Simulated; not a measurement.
**Molecular dynamics, with input and output: C2H10Sn (part 1 of 5)**

The run: molecular dynamics of C2H10Sn. Method and program: RKS B3LYP/def2-SVP.

It belongs to a series of runs on one base structure; here: dynamics from the highest image of the converged band. Figures and captions count atoms from 1; the log counts them from 0 in places.

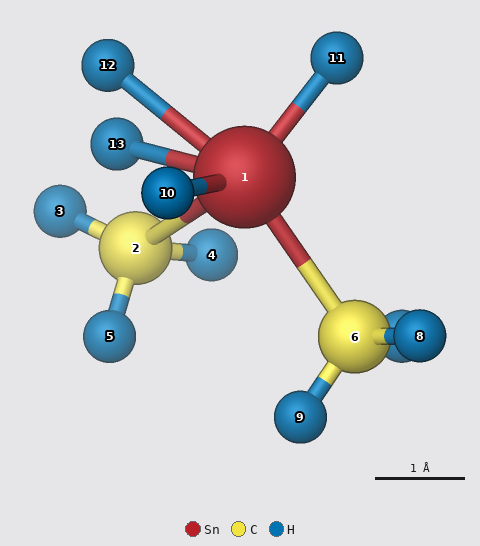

**Figure 1.** The starting structure (ball-and-stick view, seen at a tilt; atoms are numbered from 1 in the order of the input). Sticks mark near contacts. Bond lengths as drawn: C–H 1.10 to 1.11 Å, C–Sn 2.20 to 2.54 Å and H–Sn 1.72 to 2.08 Å.

### Results in brief

| quantity | value |
| --- | --- |
| outcome | finished |
| mean temperature over the second half | 1932 K |
| trajectory | 200 steps, 100 fs |
| ensemble | nve |
| temperature in the input | 300.0 K |
| time step | 0.5 fs |
| potential energy (last step) | −8067.2327 eV |
| mean-field energy (last step) | −8067.2327 eV |
| largest force (length of the vector) (last step) | 3.233 eV/Å |
| hardware | 2 threads of Arm Neoverse V2, 24 GiB of memory available, shared host |
| wall time | 7.8 min (CPU time 15 min) |
| peak memory | 0.23 GiB |

So short a trajectory is not equilibrated.

### Input
```yaml
crystal:
  periodic: [false, false, false]
  atoms:
    - { symbol: Sn, position_ang: [-0.312809, 0.089896, -0.205449] }
    - { symbol: C, position_ang: [0.043558, -0.13957, 2.296052] }
    - { symbol: H, position_ang: [-0.659109, -0.205713, 3.149007] }
    - { symbol: H, position_ang: [0.654428, -1.055894, 2.292067] }
    - { symbol: H, position_ang: [0.68067, 0.744824, 2.45331] }
    - { symbol: C, position_ang: [1.881328, 0.076759, -0.37932] }
    - { symbol: H, position_ang: [2.298048, -0.865183, 0.00536] }
    - { symbol: H, position_ang: [2.127318, 0.169597, -1.449853] }
    - { symbol: H, position_ang: [2.321384, 0.924089, 0.165844] }
    - { symbol: H, position_ang: [-0.833272, 1.647309, -0.726687] }
    - { symbol: H, position_ang: [-0.872738, -1.336077, -0.993521] }
    - { symbol: H, position_ang: [-2.083892, 0.01589, 0.884986] }
    - { symbol: H, position_ang: [-1.178612, -0.054928, 1.538902] }
basis:
  gaussian: { orbitals: def2-SVP }
hamiltonian:
  xc: b3lyp
md:
  timestep: 0.5
  n_steps: 200
  ensemble: nve
  temperature: 300.0
  initial_velocities: maxwell_boltzmann
  seed: 9599
```

Command:
```bash
dft run input.yaml --threads 2 --pin off --max-ram 3072MiB --backend cpu --events-out ev --progress --plain --runs-dir out
```

### Log
```
Engine: dft, aarch64-unknown-linux-gnu
Functional definition: B3LYP
  parameter a0 = 0.2
  parameter ax = 0.72
  parameter ac = 0.81
  exchange = (1 - a0 - ax)*slater_x + ax*b88_x + a0*exact_x
  correlation = (1 - ac)*vwn_rpa_c + ac*lyp_c
1245 factors; integrals over basis functions are off by at most 3.9e-4 eV
mean field evaluation 1: about -8054.6243 eV, gradient 6.4e1 eV
mean field evaluation 2: about -8043.0288 eV, gradient 8.5e1 eV
mean field evaluation 4: about -8064.8980 eV, gradient 2.8e0 eV
mean field evaluation 8: about -8064.9413 eV, gradient 4.9e-2 eV
mean field evaluation 16: about -8064.9414 eV, gradient 2.1e-5 eV
mean field -8064.94135581 eV, -296.3811282125 hartree, gradient 2.1e-5 eV, S^2 0.000000; 0 other end points of the search recorded, 0 dependent functions left out
the calculation of the forces begins
reference -8064.94162852 eV, -296.3811382342 hartree; 22, 22 occupied and 82, 82 virtual orbitals, 1245 factors
md step     0: t =     0.00 fs  T =   300.0 K  F+E_penalty+E_count = -8064.94135581 eV  E_kin = 0.426558 eV  conserved = -8064.51479782 eV  (26 SCF iters)
these checks for a lower state are left out or cut short: starts, cluster_reference, orbital_swaps, neighbouring_geometries, increment
1245 factors; integrals over basis functions are off by at most 3.7e-4 eV
mean field -8064.92953918 eV, -296.3806939592 hartree, gradient 8.8e-5 eV, S^2 0.000000; 0 other end points of the search recorded, 0 dependent functions left out
the calculation of the forces begins
reference -8064.92981155 eV, -296.3807039686 hartree; 22, 22 occupied and 82, 82 virtual orbitals, 1245 factors
md step     1: t =     0.50 fs  T =   291.8 K  F+E_penalty+E_count = -8064.92953918 eV  E_kin = 0.414891 eV  conserved = -8064.51464841 eV  (27 SCF iters)
[... from here on the SCF iterations and repeated set-up lines of each step are left out, up to the last step ...]
md step     2: t =     1.00 fs  T =   269.3 K  F+E_penalty+E_count = -8064.89696379 eV  E_kin = 0.382881 eV  conserved = -8064.51408279 eV  (28 SCF iters)
md step     3: t =     1.50 fs  T =   238.7 K  F+E_penalty+E_count = -8064.85264243 eV  E_kin = 0.339375 eV  conserved = -8064.51326707 eV  (28 SCF iters)
md step     4: t =     2.00 fs  T =   208.7 K  F+E_penalty+E_count = -8064.80928342 eV  E_kin = 0.296760 eV  conserved = -8064.51252345 eV  (26 SCF iters)
md step     5: t =     2.50 fs  T =   187.2 K  F+E_penalty+E_count = -8064.77836400 eV  E_kin = 0.266186 eV  conserved = -8064.51217802 eV  (26 SCF iters)
md step     6: t =     3.00 fs  T =   177.9 K  F+E_penalty+E_count = -8064.76524427 eV  E_kin = 0.252884 eV  conserved = -8064.51235991 eV  (27 SCF iters)
md step     7: t =     3.50 fs  T =   178.9 K  F+E_penalty+E_count = -8064.76722752 eV  E_kin = 0.254307 eV  conserved = -8064.51292056 eV  (27 SCF iters)
md step     8: t =     4.00 fs  T =   184.4 K  F+E_penalty+E_count = -8064.77572321 eV  E_kin = 0.262175 eV  conserved = -8064.51354829 eV  (28 SCF iters)
md step     9: t =     4.50 fs  T =   187.7 K  F+E_penalty+E_count = -8064.78090396 eV  E_kin = 0.266940 eV  conserved = -8064.51396347 eV  (27 SCF iters)
md step    10: t =     5.00 fs  T =   184.3 K  F+E_penalty+E_count = -8064.77601834 eV  E_kin = 0.261980 eV  conserved = -8064.51403880 eV  (27 SCF iters)
md step    11: t =     5.50 fs  T =   172.8 K  F+E_penalty+E_count = -8064.75950273 eV  E_kin = 0.245704 eV  conserved = -8064.51379881 eV  (28 SCF iters)
md step    12: t =     6.00 fs  T =   155.7 K  F+E_penalty+E_count = -8064.73476470 eV  E_kin = 0.221408 eV  conserved = -8064.51335682 eV  (28 SCF iters)
md step    13: t =     6.50 fs  T =   137.6 K  F+E_penalty+E_count = -8064.70851166 eV  E_kin = 0.195659 eV  conserved = -8064.51285232 eV  (28 SCF iters)
md step    14: t =     7.00 fs  T =   123.9 K  F+E_penalty+E_count = -8064.68857246 eV  E_kin = 0.176159 eV  conserved = -8064.51241377 eV  (27 SCF iters)
md step    15: t =     7.50 fs  T =   119.3 K  F+E_penalty+E_count = -8064.68183214 eV  E_kin = 0.169692 eV  conserved = -8064.51213964 eV  (27 SCF iters)
md step    16: t =     8.00 fs  T =   127.0 K  F+E_penalty+E_count = -8064.69262684 eV  E_kin = 0.180540 eV  conserved = -8064.51208667 eV  (27 SCF iters)
md step    17: t =     8.50 fs  T =   147.4 K  F+E_penalty+E_count = -8064.72181760 eV  E_kin = 0.209556 eV  conserved = -8064.51226132 eV  (26 SCF iters)
md step    18: t =     9.00 fs  T =   178.7 K  F+E_penalty+E_count = -8064.76668345 eV  E_kin = 0.254065 eV  conserved = -8064.51261866 eV  (26 SCF iters)
md step    19: t =     9.50 fs  T =   217.0 K  F+E_penalty+E_count = -8064.82165563 eV  E_kin = 0.308586 eV  conserved = -8064.51306948 eV  (27 SCF iters)
md step    20: t =    10.00 fs  T =   257.6 K  F+E_penalty+E_count = -8064.87977895 eV  E_kin = 0.366286 eV  conserved = -8064.51349283 eV  (26 SCF iters)
md step    21: t =    10.50 fs  T =   296.0 K  F+E_penalty+E_count = -8064.93468881 eV  E_kin = 0.420936 eV  conserved = -8064.51375267 eV  (26 SCF iters)
md step    22: t =    11.00 fs  T =   329.9 K  F+E_penalty+E_count = -8064.98280930 eV  E_kin = 0.469083 eV  conserved = -8064.51372593 eV  (28 SCF iters)
md step    23: t =    11.50 fs  T =   360.0 K  F+E_penalty+E_count = -8065.02528576 eV  E_kin = 0.511928 eV  conserved = -8064.51335765 eV  (27 SCF iters)
md step    24: t =    12.00 fs  T =   391.1 K  F+E_penalty+E_count = -8065.06878198 eV  E_kin = 0.556040 eV  conserved = -8064.51274240 eV  (27 SCF iters)
md step    25: t =    12.50 fs  T =   430.2 K  F+E_penalty+E_count = -8065.12393982 eV  E_kin = 0.611751 eV  conserved = -8064.51218867 eV  (28 SCF iters)
md step    26: t =    13.00 fs  T =   484.2 K  F+E_penalty+E_count = -8065.20068471 eV  E_kin = 0.688523 eV  conserved = -8064.51216167 eV  (28 SCF iters)
md step    27: t =    13.50 fs  T =   554.5 K  F+E_penalty+E_count = -8065.30143923 eV  E_kin = 0.788432 eV  conserved = -8064.51300697 eV  (28 SCF iters)
md step    28: t =    14.00 fs  T =   634.4 K  F+E_penalty+E_count = -8065.41646924 eV  E_kin = 0.901972 eV  conserved = -8064.51449707 eV  (28 SCF iters)
md step    29: t =    14.50 fs  T =   711.9 K  F+E_penalty+E_count = -8065.52781093 eV  E_kin = 1.012254 eV  conserved = -8064.51555702 eV  (26 SCF iters)
md step    30: t =    15.00 fs  T =   780.6 K  F+E_penalty+E_count = -8065.62478987 eV  E_kin = 1.109850 eV  conserved = -8064.51493948 eV  (26 SCF iters)
md step    31: t =    15.50 fs  T =   848.8 K  F+E_penalty+E_count = -8065.71993915 eV  E_kin = 1.206805 eV  conserved = -8064.51313450 eV  (26 SCF iters)
md step    32: t =    16.00 fs  T =   933.2 K  F+E_penalty+E_count = -8065.83960039 eV  E_kin = 1.326846 eV  conserved = -8064.51275459 eV  (26 SCF iters)
md step    33: t =    16.50 fs  T =  1036.2 K  F+E_penalty+E_count = -8065.98806959 eV  E_kin = 1.473277 eV  conserved = -8064.51479286 eV  (26 SCF iters)
md step    34: t =    17.00 fs  T =  1138.0 K  F+E_penalty+E_count = -8066.13491854 eV  E_kin = 1.618020 eV  conserved = -8064.51689858 eV  (26 SCF iters)
md step    35: t =    17.50 fs  T =  1216.6 K  F+E_penalty+E_count = -8066.24698540 eV  E_kin = 1.729873 eV  conserved = -8064.51711223 eV  (25 SCF iters)
md step    36: t =    18.00 fs  T =  1267.2 K  F+E_penalty+E_count = -8066.31760057 eV  E_kin = 1.801825 eV  conserved = -8064.51577582 eV  (26 SCF iters)
md step    37: t =    18.50 fs  T =  1301.2 K  F+E_penalty+E_count = -8066.36423313 eV  E_kin = 1.850165 eV  conserved = -8064.51406794 eV  (26 SCF iters)
md step    38: t =    19.00 fs  T =  1335.5 K  F+E_penalty+E_count = -8066.41172920 eV  E_kin = 1.898944 eV  conserved = -8064.51278530 eV  (26 SCF iters)
md step    39: t =    19.50 fs  T =  1383.6 K  F+E_penalty+E_count = -8066.47950320 eV  E_kin = 1.967272 eV  conserved = -8064.51223102 eV  (26 SCF iters)
md step    40: t =    20.00 fs  T =  1451.3 K  F+E_penalty+E_count = -8066.57596759 eV  E_kin = 2.063507 eV  conserved = -8064.51246032 eV  (27 SCF iters)
md step    41: t =    20.50 fs  T =  1535.8 K  F+E_penalty+E_count = -8066.69716948 eV  E_kin = 2.183715 eV  conserved = -8064.51345480 eV  (26 SCF iters)
md step    42: t =    21.00 fs  T =  1626.0 K  F+E_penalty+E_count = -8066.82712198 eV  E_kin = 2.311997 eV  conserved = -8064.51512479 eV  (26 SCF iters)
md step    43: t =    21.50 fs  T =  1703.9 K  F+E_penalty+E_count = -8066.93982888 eV  E_kin = 2.422712 eV  conserved = -8064.51711707 eV  (25 SCF iters)
md step    44: t =    22.00 fs  T =  1749.4 K  F+E_penalty+E_count = -8067.00588770 eV  E_kin = 2.487407 eV  conserved = -8064.51848085 eV  (25 SCF iters)
md step    45: t =    22.50 fs  T =  1751.5 K  F+E_penalty+E_count = -8067.00802051 eV  E_kin = 2.490344 eV  conserved = -8064.51767624 eV  (25 SCF iters)
md step    46: t =    23.00 fs  T =  1722.4 K  F+E_penalty+E_count = -8066.96311200 eV  E_kin = 2.448995 eV  conserved = -8064.51411714 eV  (25 SCF iters)
md step    47: t =    23.50 fs  T =  1699.2 K  F+E_penalty+E_count = -8066.92667677 eV  E_kin = 2.416093 eV  conserved = -8064.51058370 eV  (25 SCF iters)
md step    48: t =    24.00 fs  T =  1715.7 K  F+E_penalty+E_count = -8066.95040835 eV  E_kin = 2.439421 eV  conserved = -8064.51098744 eV  (25 SCF iters)
md step    49: t =    24.50 fs  T =  1768.4 K  F+E_penalty+E_count = -8067.02877280 eV  E_kin = 2.514390 eV  conserved = -8064.51438290 eV  (25 SCF iters)
md step    50: t =    25.00 fs  T =  1824.6 K  F+E_penalty+E_count = -8067.11119044 eV  E_kin = 2.594321 eV  conserved = -8064.51686906 eV  (25 SCF iters)
md step    51: t =    25.50 fs  T =  1856.4 K  F+E_penalty+E_count = -8067.15664684 eV  E_kin = 2.639553 eV  conserved = -8064.51709414 eV  (25 SCF iters)
md step    52: t =    26.00 fs  T =  1857.6 K  F+E_penalty+E_count = -8067.15727808 eV  E_kin = 2.641301 eV  conserved = -8064.51597750 eV  (25 SCF iters)
md step    53: t =    26.50 fs  T =  1837.8 K  F+E_penalty+E_count = -8067.12766347 eV  E_kin = 2.613127 eV  conserved = -8064.51453616 eV  (25 SCF iters)
md step    54: t =    27.00 fs  T =  1811.7 K  F+E_penalty+E_count = -8067.08929805 eV  E_kin = 2.576011 eV  conserved = -8064.51328709 eV  (25 SCF iters)
md step    55: t =    27.50 fs  T =  1792.8 K  F+E_penalty+E_count = -8067.06152320 eV  E_kin = 2.549042 eV  conserved = -8064.51248079 eV  (28 SCF iters)
md step    56: t =    28.00 fs  T =  1789.6 K  F+E_penalty+E_count = -8067.05683880 eV  E_kin = 2.544534 eV  conserved = -8064.51230490 eV  (28 SCF iters)
md step    57: t =    28.50 fs  T =  1803.8 K  F+E_penalty+E_count = -8067.07770003 eV  E_kin = 2.564784 eV  conserved = -8064.51291652 eV  (28 SCF iters)
md step    58: t =    29.00 fs  T =  1828.7 K  F+E_penalty+E_count = -8067.11439217 eV  E_kin = 2.600104 eV  conserved = -8064.51428846 eV  (29 SCF iters)
md step    59: t =    29.50 fs  T =  1850.1 K  F+E_penalty+E_count = -8067.14641073 eV  E_kin = 2.630545 eV  conserved = -8064.51586565 eV  (28 SCF iters)
md step    60: t =    30.00 fs  T =  1853.8 K  F+E_penalty+E_count = -8067.15213203 eV  E_kin = 2.635796 eV  conserved = -8064.51633600 eV  (28 SCF iters)
md step    61: t =    30.50 fs  T =  1838.5 K  F+E_penalty+E_count = -8067.12859691 eV  E_kin = 2.614119 eV  conserved = -8064.51447804 eV  (25 SCF iters)
md step    62: t =    31.00 fs  T =  1825.1 K  F+E_penalty+E_count = -8067.10658266 eV  E_kin = 2.595002 eV  conserved = -8064.51158066 eV  (27 SCF iters)
md step    63: t =    31.50 fs  T =  1840.6 K  F+E_penalty+E_count = -8067.12853613 eV  E_kin = 2.617101 eV  conserved = -8064.51143481 eV  (27 SCF iters)
md step    64: t =    32.00 fs  T =  1885.8 K  F+E_penalty+E_count = -8067.19606824 eV  E_kin = 2.681370 eV  conserved = -8064.51469844 eV  (27 SCF iters)
md step    65: t =    32.50 fs  T =  1929.9 K  F+E_penalty+E_count = -8067.26156647 eV  E_kin = 2.743995 eV  conserved = -8064.51757154 eV  (27 SCF iters)
md step    66: t =    33.00 fs  T =  1942.8 K  F+E_penalty+E_count = -8067.28011716 eV  E_kin = 2.762438 eV  conserved = -8064.51767867 eV  (27 SCF iters)
md step    67: t =    33.50 fs  T =  1920.3 K  F+E_penalty+E_count = -8067.24625700 eV  E_kin = 2.730467 eV  conserved = -8064.51578996 eV  (27 SCF iters)
md step    68: t =    34.00 fs  T =  1879.7 K  F+E_penalty+E_count = -8067.18622128 eV  E_kin = 2.672739 eV  conserved = -8064.51348196 eV  (27 SCF iters)
md step    69: t =    34.50 fs  T =  1844.7 K  F+E_penalty+E_count = -8067.13475808 eV  E_kin = 2.622953 eV  conserved = -8064.51180525 eV  (27 SCF iters)
md step    70: t =    35.00 fs  T =  1833.3 K  F+E_penalty+E_count = -8067.11796116 eV  E_kin = 2.606736 eV  conserved = -8064.51122478 eV  (27 SCF iters)
md step    71: t =    35.50 fs  T =  1852.0 K  F+E_penalty+E_count = -8067.14509825 eV  E_kin = 2.633300 eV  conserved = -8064.51179854 eV  (27 SCF iters)
md step    72: t =    36.00 fs  T =  1894.7 K  F+E_penalty+E_count = -8067.20724328 eV  E_kin = 2.693932 eV  conserved = -8064.51331107 eV  (27 SCF iters)
md step    73: t =    36.50 fs  T =  1944.8 K  F+E_penalty+E_count = -8067.28062606 eV  E_kin = 2.765253 eV  conserved = -8064.51537303 eV  (27 SCF iters)
md step    74: t =    37.00 fs  T =  1980.5 K  F+E_penalty+E_count = -8067.33332055 eV  E_kin = 2.815960 eV  conserved = -8064.51736086 eV  (27 SCF iters)
md step    75: t =    37.50 fs  T =  1981.9 K  F+E_penalty+E_count = -8067.33616432 eV  E_kin = 2.817997 eV  conserved = -8064.51816720 eV  (27 SCF iters)
md step    76: t =    38.00 fs  T =  1943.9 K  F+E_penalty+E_count = -8067.28044513 eV  E_kin = 2.763980 eV  conserved = -8064.51646477 eV  (25 SCF iters)
md step    77: t =    38.50 fs  T =  1887.1 K  F+E_penalty+E_count = -8067.19582867 eV  E_kin = 2.683209 eV  conserved = -8064.51261958 eV  (25 SCF iters)
md step    78: t =    39.00 fs  T =  1850.1 K  F+E_penalty+E_count = -8067.14077473 eV  E_kin = 2.630558 eV  conserved = -8064.51021709 eV  (25 SCF iters)
md step    79: t =    39.50 fs  T =  1855.7 K  F+E_penalty+E_count = -8067.15048074 eV  E_kin = 2.638569 eV  conserved = -8064.51191205 eV  (25 SCF iters)
md step    80: t =    40.00 fs  T =  1889.0 K  F+E_penalty+E_count = -8067.20107725 eV  E_kin = 2.685962 eV  conserved = -8064.51511554 eV  (25 SCF iters)
md step    81: t =    40.50 fs  T =  1918.3 K  F+E_penalty+E_count = -8067.24406234 eV  E_kin = 2.727607 eV  conserved = -8064.51645523 eV  (25 SCF iters)
md step    82: t =    41.00 fs  T =  1926.6 K  F+E_penalty+E_count = -8067.25516288 eV  E_kin = 2.739399 eV  conserved = -8064.51576430 eV  (25 SCF iters)
md step    83: t =    41.50 fs  T =  1917.6 K  F+E_penalty+E_count = -8067.24097209 eV  E_kin = 2.726565 eV  conserved = -8064.51440753 eV  (25 SCF iters)
md step    84: t =    42.00 fs  T =  1903.9 K  F+E_penalty+E_count = -8067.22049607 eV  E_kin = 2.707148 eV  conserved = -8064.51334760 eV  (25 SCF iters)
md step    85: t =    42.50 fs  T =  1896.8 K  F+E_penalty+E_count = -8067.20988276 eV  E_kin = 2.696999 eV  conserved = -8064.51288406 eV  (25 SCF iters)
md step    86: t =    43.00 fs  T =  1901.5 K  F+E_penalty+E_count = -8067.21666129 eV  E_kin = 2.703673 eV  conserved = -8064.51298830 eV  (25 SCF iters)
md step    87: t =    43.50 fs  T =  1917.1 K  F+E_penalty+E_count = -8067.23945985 eV  E_kin = 2.725893 eV  conserved = -8064.51356644 eV  (25 SCF iters)
md step    88: t =    44.00 fs  T =  1937.4 K  F+E_penalty+E_count = -8067.26930965 eV  E_kin = 2.754770 eV  conserved = -8064.51453983 eV  (25 SCF iters)
md step    89: t =    44.50 fs  T =  1952.0 K  F+E_penalty+E_count = -8067.29127520 eV  E_kin = 2.775541 eV  conserved = -8064.51573454 eV  (25 SCF iters)
md step    90: t =    45.00 fs  T =  1949.3 K  F+E_penalty+E_count = -8067.28813297 eV  E_kin = 2.771565 eV  conserved = -8064.51656791 eV  (25 SCF iters)
md step    91: t =    45.50 fs  T =  1923.1 K  F+E_penalty+E_count = -8067.25031470 eV  E_kin = 2.734410 eV  conserved = -8064.51590465 eV  (25 SCF iters)
md step    92: t =    46.00 fs  T =  1884.1 K  F+E_penalty+E_count = -8067.19221742 eV  E_kin = 2.678995 eV  conserved = -8064.51322205 eV  (25 SCF iters)
md step    93: t =    46.50 fs  T =  1860.4 K  F+E_penalty+E_count = -8067.15609993 eV  E_kin = 2.645271 eV  conserved = -8064.51082934 eV  (25 SCF iters)
md step    94: t =    47.00 fs  T =  1873.9 K  F+E_penalty+E_count = -8067.17645586 eV  E_kin = 2.664364 eV  conserved = -8064.51209156 eV  (25 SCF iters)
md step    95: t =    47.50 fs  T =  1912.1 K  F+E_penalty+E_count = -8067.23462442 eV  E_kin = 2.718802 eV  conserved = -8064.51582234 eV  (25 SCF iters)
md step    96: t =    48.00 fs  T =  1939.1 K  F+E_penalty+E_count = -8067.27509775 eV  E_kin = 2.757119 eV  conserved = -8064.51797836 eV  (25 SCF iters)
md step    97: t =    48.50 fs  T =  1930.4 K  F+E_penalty+E_count = -8067.26209421 eV  E_kin = 2.744788 eV  conserved = -8064.51730577 eV  (25 SCF iters)
md step    98: t =    49.00 fs  T =  1889.3 K  F+E_penalty+E_count = -8067.20147764 eV  E_kin = 2.686321 eV  conserved = -8064.51515700 eV  (24 SCF iters)
md step    99: t =    49.50 fs  T =  1836.1 K  F+E_penalty+E_count = -8067.12373230 eV  E_kin = 2.610727 eV  conserved = -8064.51300497 eV  (25 SCF iters)
md step   100: t =    50.00 fs  T =  1793.4 K  F+E_penalty+E_count = -8067.06158411 eV  E_kin = 2.549999 eV  conserved = -8064.51158486 eV  (24 SCF iters)
md step   101: t =    50.50 fs  T =  1776.8 K  F+E_penalty+E_count = -8067.03741255 eV  E_kin = 2.526308 eV  conserved = -8064.51110427 eV  (25 SCF iters)
md step   102: t =    51.00 fs  T =  1791.6 K  F+E_penalty+E_count = -8067.05897339 eV  E_kin = 2.547414 eV  conserved = -8064.51155966 eV  (25 SCF iters)
md step   103: t =    51.50 fs  T =  1832.9 K  F+E_penalty+E_count = -8067.11903153 eV  E_kin = 2.606150 eV  conserved = -8064.51288193 eV  (25 SCF iters)
md step   104: t =    52.00 fs  T =  1886.2 K  F+E_penalty+E_count = -8067.19673060 eV  E_kin = 2.681864 eV  conserved = -8064.51486698 eV  (24 SCF iters)
md step   105: t =    52.50 fs  T =  1930.5 K  F+E_penalty+E_count = -8067.26174371 eV  E_kin = 2.744853 eV  conserved = -8064.51689063 eV  (24 SCF iters)
md step   106: t =    53.00 fs  T =  1946.5 K  F+E_penalty+E_count = -8067.28521563 eV  E_kin = 2.767579 eV  conserved = -8064.51763625 eV  (24 SCF iters)
md step   107: t =    53.50 fs  T =  1930.0 K  F+E_penalty+E_count = -8067.25998225 eV  E_kin = 2.744196 eV  conserved = -8064.51578597 eV  (24 SCF iters)
md step   108: t =    54.00 fs  T =  1902.4 K  F+E_penalty+E_count = -8067.21735183 eV  E_kin = 2.704973 eV  conserved = -8064.51237913 eV  (24 SCF iters)
```
